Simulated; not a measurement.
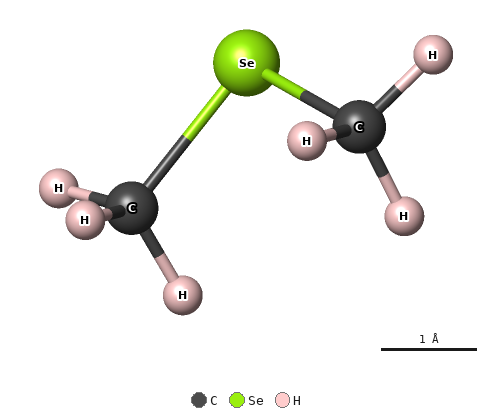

*The structure as given in the input (ball-and-stick view, seen at a tilt).*

Bond lengths as drawn: C–H 1.10 Å and C–Se 1.95 Å.

**Run report: C₂H₆Se, single-point calculation**

- system: C₂H₆Se
- method: PBE/def2-TZVP, RKS

The geometry was optimised with r2SCAN/def2-SVP.

### Input file
```yaml
crystal:
  periodic: [false, false, false]
  atoms:
    - {symbol: C, position_ang: [-0.594258, 0.670930, -1.141245]}
    - {symbol: Se, position_ang: [1.147576, 0.574596, -0.270935]}
    - {symbol: C, position_ang: [0.628816, -0.673604, 1.133904]}
    - {symbol: H, position_ang: [-0.899057, -0.318472, -1.512510]}
    - {symbol: H, position_ang: [-0.491685, 1.357649, -1.993162]}
    - {symbol: H, position_ang: [-1.353114, 1.066781, -0.450525]}
    - {symbol: H, position_ang: [-0.162098, -0.242522, 1.764997]}
    - {symbol: H, position_ang: [0.291476, -1.627235, 0.702109]}
    - {symbol: H, position_ang: [1.520644, -0.854522, 1.750165]}
basis:
  gaussian:
    orbitals: def2-TZVP
hamiltonian:
  xc: pbe
```

Launched with:
```bash
dft run run.yaml --threads 1 --pin off --max-ram 3480MiB --events-out events.jsonl --progress --plain --runs-dir runs
```

### Output
```
Functional definition: PBE
  name "PBE"
  parameter kappa = 0.804
  parameter beta = 0.06672455060314922
  exchange = pbe_x(kappa = kappa, mu = beta*pi^2/3)
  correlation = pbe_c(beta = beta)
1011 factors; their error is unknown
mean field evaluation 1: about -67495.3292 eV, gradient 7.9e1 eV
mean field evaluation 2: about -67468.3559 eV, gradient 1.2e2 eV
mean field evaluation 4: about -67509.3160 eV, gradient 6.0e0 eV
mean field evaluation 8: about -67509.3631 eV, gradient 4.0e-1 eV
mean field evaluation 16: about -67509.3633 eV, gradient 5.6e-5 eV
mean field -67509.36328388 eV, -2480.9233411927 hartree, gradient 5.6e-5 eV, S^2 0.000000; 0 other end points of the search recorded, 0 dependent functions left out
reference -67509.36332068 eV, -2480.9233425451 hartree; 26, 26 occupied and 120, 120 virtual orbitals, 1011 factors
Total energy: -67509.36332068 eV, -2480.9233425451 hartree
```

### Summary

```json
{"quantity": "outcome", "value": "converged"}
{"quantity": "total energy", "value": "−2480.923343 hartree"}
{"quantity": "basis functions", "value": "146"}
{"quantity": "SCF solution under orbital rotations", "value": "stable"}
{"quantity": "hardware", "value": "1 thread of Arm Neoverse V2, 112 GiB of memory available, shared host"}
{"quantity": "wall time", "value": "3.3 s"}
{"quantity": "peak memory", "value": "0.15 GiB"}
```
